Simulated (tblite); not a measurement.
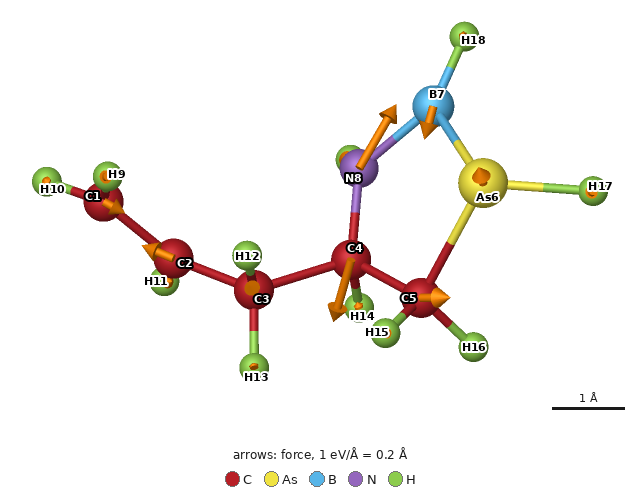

Starting geometry of C₅H₁₁AsBN with the computed forces as orange arrows. The picture is a ball-and-stick view, seen at a tilt.

Method: GFN2-xTB geometry optimisation, gas phase in tblite. 

What follows when this structure is relaxed?

Answer. It isn't relaxed: the largest force vector, on the N atom, is 5.42 eV/Å. The final displacements have little in common with the starting forces (cosine between the two patterns 0.18). Over 116 geometry steps the energy falls by 33.9 kcal/mol. The largest move after the best rigid fit is that of an H atom, 0.85 Å. By element the largest moves are H 0.85 Å, C 0.45 Å, B 0.39 Å, As 0.33 Å, N 0.18 Å. Near-neighbour distances that change, for instance: B–N 1.470 → 1.377 Å, C–N 1.365 → 1.454 Å, C–C 1.470 → 1.527 Å, C–H 1.143 → 1.100 Å. Bond angles that change, for instance: B–As–H 110.6° → 93.5°, C–As–H 111.5° → 95.4°, C–C–N 120.1° → 107.6°. Among other motions, torsion angles change about C–C by about 25°. The run took 0.69 s on 1 thread of Arm Neoverse V2, on a shared host.
